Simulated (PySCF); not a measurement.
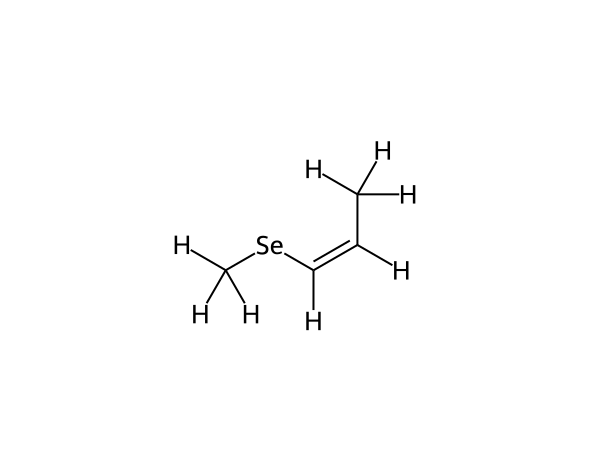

Structural formula above. The computed structure is the end point of a PBE0-D3(BJ)/def2-SVP optimisation. No frequency run is at hand to confirm it as a minimum.

What does the molecule look like in three dimensions?

It has 13 atoms: 4 carbon, 8 hydrogen and 1 selenium (C₄H₈Se). SMILES: `C/C=C\[Se]C`. It has no ring. Among its groups: alkene. The point group is Cs. Coordination: 2 C tetrahedral; 2 C trigonal planar; 1 Se bent.

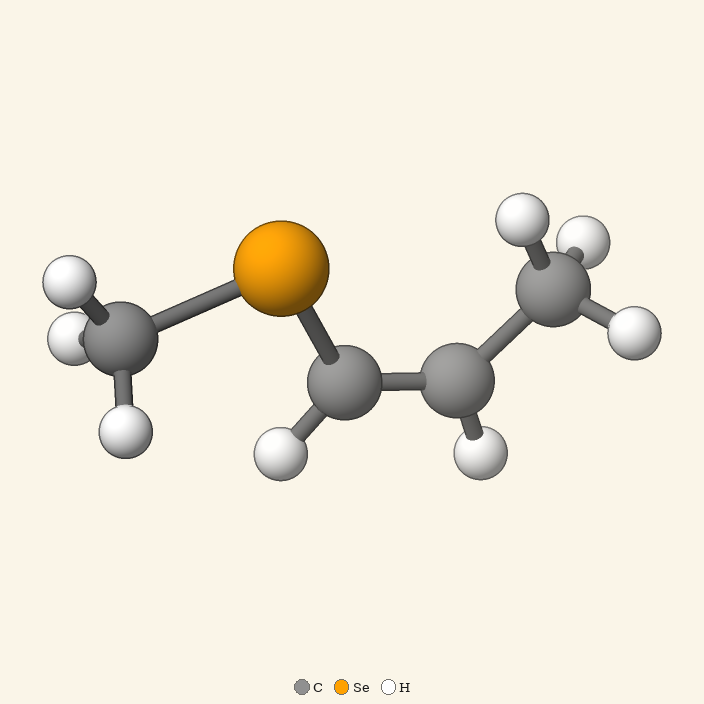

Time and hardware: the PBE0-D3(BJ)/def2-SVP geometry optimisation behind this (13 atoms in its input) took 73 s of wall time on one thread (processor not recorded).
